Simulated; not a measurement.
# Run report: C2H4Br2, frequency calculation

System: C2H4Br2 (1,1-dibromoethane), SMILES CC(Br)Br.
Method: PBE/def2-SVP, RKS.

The geometry was optimised with PBE/def2-SVP.

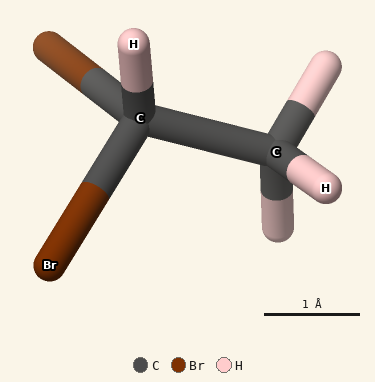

**Figure 1.** The structure as given in the input (stick view, seen at a tilt).

## Input file
```yaml
basis:
  gaussian:
    orbitals: def2-SVP
crystal:
  periodic: [false, false, false]
  atoms:
    - {symbol: C, position_ang: [0.201081, 0.824961, 0.013722]}
    - {symbol: C, position_ang: [-0.176638, -0.634678, 0.140121]}
    - {symbol: Br, position_ang: [1.303607, -1.801217, -0.420156]}
    - {symbol: Br, position_ang: [-1.813116, -1.033978, -0.873955]}
    - {symbol: H, position_ang: [0.419624, 1.090408, -1.038491]}
    - {symbol: H, position_ang: [-0.633046, 1.460148, 0.374776]}
    - {symbol: H, position_ang: [1.100963, 1.033289, 0.627240]}
    - {symbol: H, position_ang: [-0.402465, -0.938913, 1.176742]}
hamiltonian:
  xc: pbe
phonons:
  temperatures:
    t_min: 298.15
    t_max: 298.15
    t_step: 1
```

Run on 1 thread of Arm Neoverse V1, 24 GiB of memory available, shared host.

Command:
```bash
dft run input.yaml --threads 1 --pin off --max-ram 3480MiB --events-out events.jsonl --progress --plain --runs-dir runs
```

## What the program printed
```
Functional definition: PBE
  name "PBE"
  parameter kappa = 0.804
  parameter beta = 0.06672455060314922
  exchange = pbe_x(kappa = kappa, mu = beta*pi^2/3)
  correlation = pbe_c(beta = beta)
1238 factors; their error is unknown
mean field evaluation 1: about -142182.7669 eV, gradient 5.3e1 eV
mean field evaluation 2: about -142166.3932 eV, gradient 9.0e1 eV
mean field evaluation 4: about -142189.4800 eV, gradient 7.0e0 eV
mean field evaluation 8: about -142189.5976 eV, gradient 4.4e-2 eV
mean field evaluation 16: about -142189.4697 eV, gradient 5.8e-5 eV
mean field -142189.46972526 eV, -5225.3666329191 hartree, gradient 5.8e-5 eV, S^2 0.000000; 0 other end points of the search recorded, 0 dependent functions left out
the calculation of the forces begins
reference -142189.46975710 eV, -5225.3666340893 hartree; 43, 43 occupied and 69, 69 virtual orbitals, 1238 factors
these checks for a lower state are left out or cut short: stability, starts, cluster_reference, orbital_swaps, neighbouring_geometries, increment
1238 factors; their error is unknown
mean field -142189.46955788 eV, -5225.3666267680 hartree, gradient 2.5e-6 eV, S^2 0.000000; 0 other end points of the search recorded, 0 dependent functions left out
[... from here on the field's lines of each further geometry are left out, up to the last ...]
the calculation of the forces begins
reference -142189.46966567 eV, -5225.3666307292 hartree; 43, 43 occupied and 69, 69 virtual orbitals, 1238 factors
these checks for a lower state are left out or cut short: stability, starts, cluster_reference, orbital_swaps, neighbouring_geometries, increment
1238 factors; their error is unknown
mean field -142189.46963576 eV, -5225.3666296300 hartree, gradient 1.0e-6 eV, S^2 0.000000; 0 other end points of the search recorded, 0 dependent functions left out
the calculation of the forces begins
reference -142189.46966760 eV, -5225.3666308001 hartree; 43, 43 occupied and 69, 69 virtual orbitals, 1238 factors
Total energy: -142189.46975710 eV, -5225.3666340893 hartree
Atom 0 at     0.201081     0.824961     0.013722 Å, force    -0.000225     0.000014     0.001859 eV/Å
Atom 1 at    -0.176638    -0.634678     0.140121 Å, force     0.000428     0.000924    -0.001491 eV/Å
Atom 2 at     1.303607    -1.801217    -0.420156 Å, force     0.000352    -0.001159    -0.000043 eV/Å
Atom 3 at    -1.813116    -1.033978    -0.873955 Å, force    -0.000817    -0.000877    -0.000212 eV/Å
Atom 4 at     0.419624     1.090408    -1.038491 Å, force    -0.000273    -0.000663     0.000745 eV/Å
Atom 5 at    -0.633046     1.460148     0.374776 Å, force     0.000053     0.000332    -0.000158 eV/Å
Atom 6 at     1.100963     1.033289     0.627240 Å, force     0.000123     0.000312    -0.000157 eV/Å
Atom 7 at    -0.402465    -0.938913     1.176742 Å, force     0.000358     0.001118    -0.000545 eV/Å
Dipole moment:     0.039839     0.299558     0.232853 e Å
Vibrations: 163.24 253.69 281.40 332.34 530.89 571.46 941.62 1010.07 1064.96 1132.53 1224.83 1337.34 1395.94 1405.17 2978.71 3072.39 3079.65 3096.13 cm⁻¹, zero-point energy 1.479898 eV
```

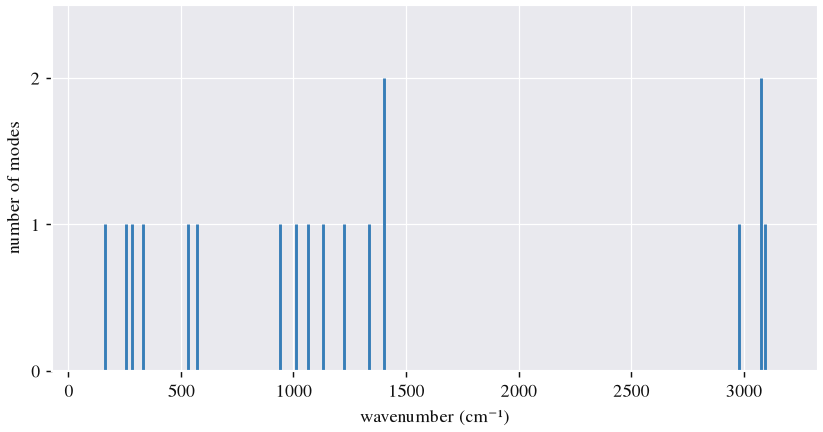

**Figure 2.** Harmonic vibrational wavenumbers from the force constants; neighbouring modes closer than 13 cm⁻¹ are counted in one stick. 18 modes from 163 to 3096 cm⁻¹, none imaginary.

## Summary

- outcome: converged
- total energy: −5225.366634 hartree
- basis functions: 112
- largest force: 0.002 eV/Å
- zero-point energy: 0.054385 hartree
- dipole moment: 1.83 D
- wavenumbers, lowest and highest: 163 and 3096 cm⁻¹
- wall time: 1.9 min
- peak memory: 0.15 GiB
